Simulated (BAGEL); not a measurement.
# triplet SiHClF2 at UHF/3-21G (density fitting with qzvpp-jkfit)

We compute the energy of triplet SiHClF2. 

The results are computed with BAGEL 1.2.2.

3 further runs of the same task are left out: 3 that didn't finish.

## (1) The molecule

The species is SiHClF2 (5 atoms), meant as a triplet with charge 0. As SMILES of the parent species, `F[SiH](F)Cl`. The coordinates come from a PBE0-D4/def2-TZVP relaxation. That shape belongs to the parent species and isn't relaxed for this state.

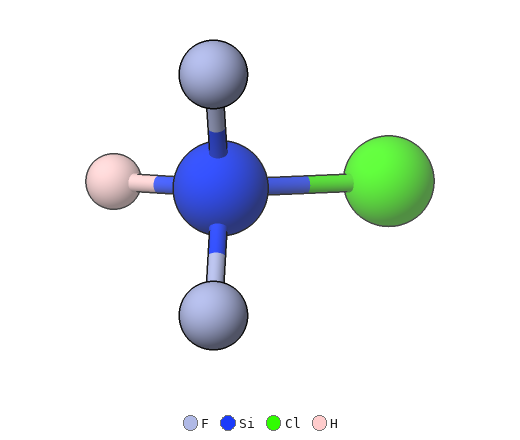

The structure, seen from a chosen angle (fluorine light blue, silicon blue, chlorine green, hydrogen pink).

## (2) The energy at UHF/3-21G (density fitting with qzvpp-jkfit)

Input file input.json:

```json
{ "bagel" : [

{
  "title" : "molecule",
  "basis" : "3-21g",
  "df_basis" : "qzvpp-jkfit",
  "angstrom" : true,
  "geometry" : [
    { "atom" : "F", "xyz" : [      -0.339600,      -0.621400,       1.420100 ] },
    { "atom" : "Si", "xyz" : [       0.095900,      -0.000200,       0.037800 ] },
    { "atom" : "F", "xyz" : [      -0.033500,       1.566800,       0.156500 ] },
    { "atom" : "Cl", "xyz" : [      -1.157500,      -0.656000,      -1.401500 ] },
    { "atom" : "H", "xyz" : [       1.484600,      -0.363000,      -0.254200 ] }
  ]
},

{
  "title" : "uhf",
  "nopen" : 2
},

{
  "title" : "print",
  "file" : "orbitals.molden",
  "orbitals" : true
}

]}
```

Launch:

```sh
$ BAGEL_NUM_THREADS=1 BAGEL input.json > input.out
```

Standard output:

```text
* using 1 threads per process

  ===============================================================
  ===============================================================

  *** Geometry ***

  { "atom" : "F", "xyz" : [     -0.641751,     -1.174276,      2.683600 ] },
  { "atom" : "Si", "xyz" : [      0.181225,     -0.000378,      0.071432 ] },
  { "atom" : "F", "xyz" : [     -0.063306,      2.960823,      0.295742 ] },
  { "atom" : "Cl", "xyz" : [     -2.187358,     -1.239660,     -2.648451 ] },
  { "atom" : "H", "xyz" : [      2.805487,     -0.685971,     -0.480368 ] },

  Number of auxiliary basis functions:      428

  Since a DF basis is specified, we compute 2- and 3-index integrals:
    o Being stored without compression. Storage requirement is 0.007 GB

  Number of basis functions:       46
  Number of electrons      :       50

    * METHOD: MOLECULE                             0.13

  *** Open-shell HF ***

  === Nuclear Repulsion ===
   230.9265161393

      * DIIS with orbital gradients will be used.

  === UHF iteration (3-21g) ===
      0       -942.65465085          0.05812721           0.06
      1       -942.80364448          0.03924454           0.05
      2       -942.85480907          0.02327934           0.06
      3       -942.88011141          0.00267943           0.07
      4       -942.88779394          0.00235675           0.07
      5       -942.89386734          0.00210722           0.06
      6       -942.89995953          0.00161906           0.06
      7       -942.90406200          0.00108972           0.06
      8       -942.90515393          0.00094425           0.07
      9       -942.90679471          0.00059203           0.06
     10       -942.90716966          0.00035035           0.06
     11       -942.90736207          0.00016854           0.07
     12       -942.90738080          0.00004955           0.06
     13       -942.90738233          0.00001835           0.05
     14       -942.90738270          0.00000621           0.05
     15       -942.90738277          0.00000244           0.06
     16       -942.90738278          0.00000118           0.06
     17       -942.90738278          0.00000072           0.06
     18       -942.90738278          0.00000039           0.07
     19       -942.90738278          0.00000021           0.06
     20       -942.90738278          0.00000014           0.06
     21       -942.90738278          0.00000007           0.06
     22       -942.90738278          0.00000003           0.06
     23       -942.90738278          0.00000001           0.06
     24       -942.90738278          0.00000000           0.07
    * SCF iteration converged.

    * S^2 (UHF) is 2.0057

    * Permanent dipole moment:
           (    0.381349,     0.601068,     1.133344) a.u.

    * METHOD: UHF                                  1.61

    * METHOD: PRINT                                0.01

  ===============================================================
```

Wall time 2 s (1 thread of Intel Xeon Platinum 8488C (Sapphire Rapids), shared host).

## (3) Results

At UHF/3-21G (density fitting with qzvpp-jkfit):

```
     quantity          value
 total energy  -942.90738 Eh
dipole moment         3.40 D
         ⟨S²⟩          2.006
```
